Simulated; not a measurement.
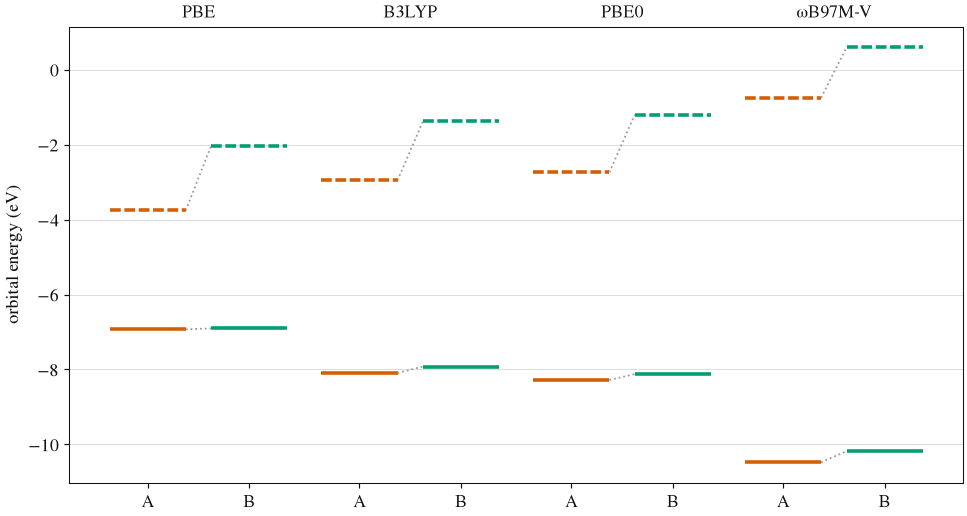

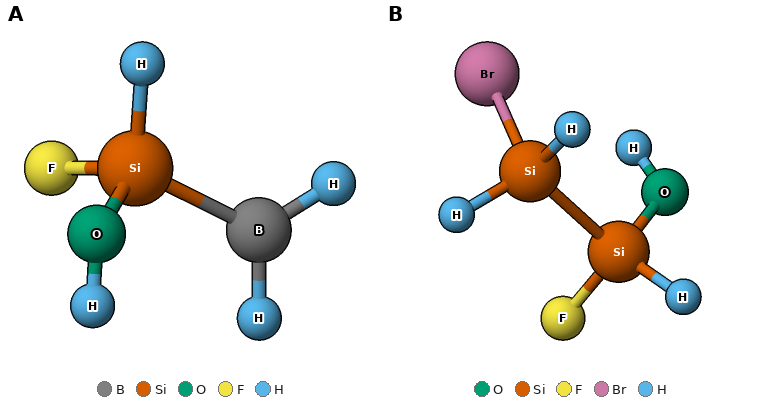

One change: A, BSiH₄OF (SMILES B[Si@H](O)F), becomes B, Si₂H₄OBrF (SMILES O[Si@H](F)[SiH2]Br). BH₂ on Si is replaced by SiH₂Br (bound through Si). HOMO (solid) and LUMO (dashed) computed in def2-TZVPP at PBE0-D4/def2-TZVP geometries, both minima by their frequencies, gas phase. Empty levels above zero depend strongly on the basis.

Question: What does the change do to HOMO and LUMO?

Answer: PBE: the HOMO rises by 0.02 eV, the LUMO rises by 1.73 eV, and the separation goes from 3.17 to 4.88 eV. B3LYP: the HOMO rises by 0.17 eV, the LUMO rises by 1.58 eV, and the separation goes from 5.14 to 6.55 eV. PBE0: the HOMO rises by 0.16 eV, the LUMO rises by 1.54 eV, and the separation goes from 5.54 to 6.92 eV. ωB97M-V: the HOMO rises by 0.30 eV, the LUMO rises by 1.35 eV, and the separation goes from 9.73 to 10.78 eV.

Question: Do the functionals agree on the effect?

Answer: They agree on the direction for both levels; the HOMO shift lies between 0.02 and 0.30 eV and the LUMO shift between 1.35 and 1.73 eV, while the separations themselves differ by up to 6.6 eV between functionals.

Known limits of this run: one conformer of each flexible molecule.
